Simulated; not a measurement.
# SiGe seen along its three axes

SiGe in the tetragonal space group P4/mmm, with a = 3.635 Å and c = 2.571 Å. Cell and atoms were relaxed with LDA.

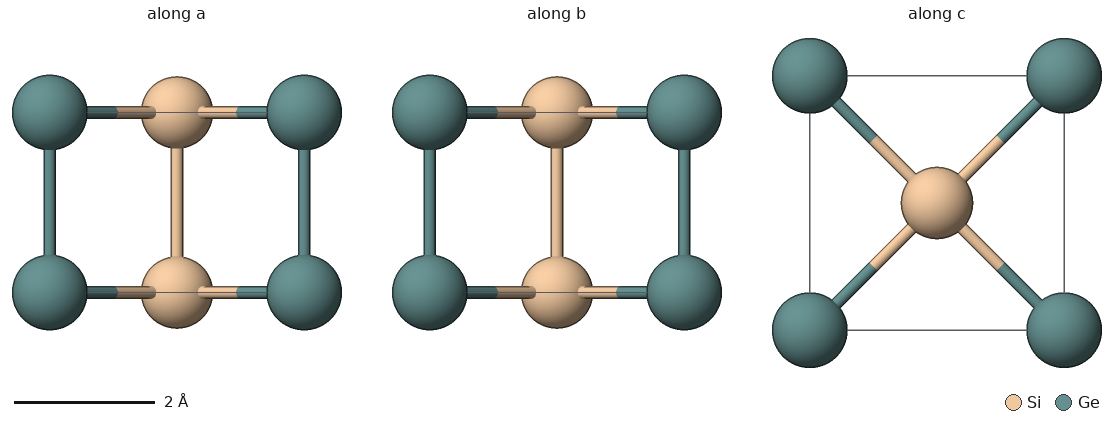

Down c the outline of the cell is a square, 3.63 Å on a side. The other two views show the cell's height c = 2.57 Å.

Atoms that lie behind one another merge in such a view: the 10 balls drawn show at 6 places down a, 6 places down b and 5 places down c.

This arrangement was built for the calculation; it isn't taken from a measured crystal.

Measured cost: 5.6 s on 4 threads of Arm Neoverse V2, shared host (cell relaxation, LDA, SiGe, 2 atoms, k-mesh 10×10×14, cutoff 420 eV).
